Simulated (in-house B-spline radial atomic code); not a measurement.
Run report: Fr⁻, RPA and GW calculation

System: Fr⁻, configuration [Rn] 7s2.
Method: RPA, second-order and SOSEX correlation energies and G0W0 (contour deformation) on a scalar-relativistic (spin-free one-electron X2C) mean field, all electrons, B-spline basis (in-house B-spline radial atomic code).

### Input
```
Z = 87
electrons = 88.0
configuration = [Rn] 7s2
hamiltonian = x2c
method = hf
lmax = 9
rms_radius = 5.6951
spin_polarised = False
box_radius = 60.0
intervals = 73
ion_configuration = [Rn] 7s1
```

Launched within a batch (the task file carries these settings):
```bash
python <driver script> task.json out
```

The program writes its results to a structured record and prints no log; tables and figures of this report are taken from that record.

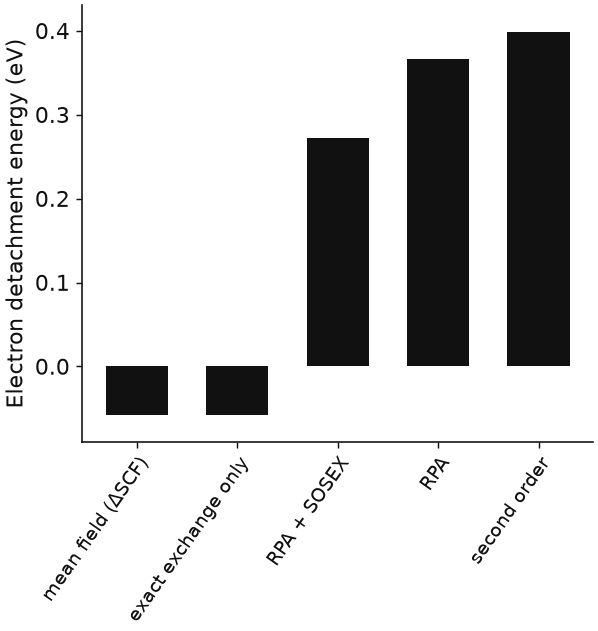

*Electron detachment energy of Fr⁻ ([Rn] 7s² → [Rn] 7s). All-electron spherical atom, scalar X2C, Hartree-Fock start, no spin-orbit coupling, Breit or QED terms; computed with a B-spline radial code. Differences of total energies, each species on its own start, beside the G₀W₀ level.*

| Method | Electron detachment energy (eV) |
| --- | --- |
| mean field (ΔSCF) | −0.057 |
| exact exchange only | −0.057 |
| second order | 0.399 |
| RPA | 0.366 |
| RPA + SOSEX | 0.273 |

The values run from −0.057 eV (mean field (ΔSCF) and exact exchange only) to 0.399 eV (second order).

### Results in brief

| quantity | value |
| --- | --- |
| outcome | converged |
| mean-field total energy | −24258.59944 hartree |
| total energy with exact exchange alone | −24258.59944 hartree |
| exact exchange energy | −432.27092 hartree |
| RPA correlation, extrapolated in the angular momentum of the empty orbitals | −7.29275 hartree |
| RPA correlation, as summed | −7.08427 hartree |
| direct second-order term | −8.12328 hartree |
| second-order exchange term | 2.02043 hartree |
| SOSEX term | 1.92505 hartree |
| hardware | 1 CPU thread, shared host |
| wall time | 34 s |

### Remarks

Caveats: anion configuration assumed; spin-orbit coupling, Breit and QED terms are absent.
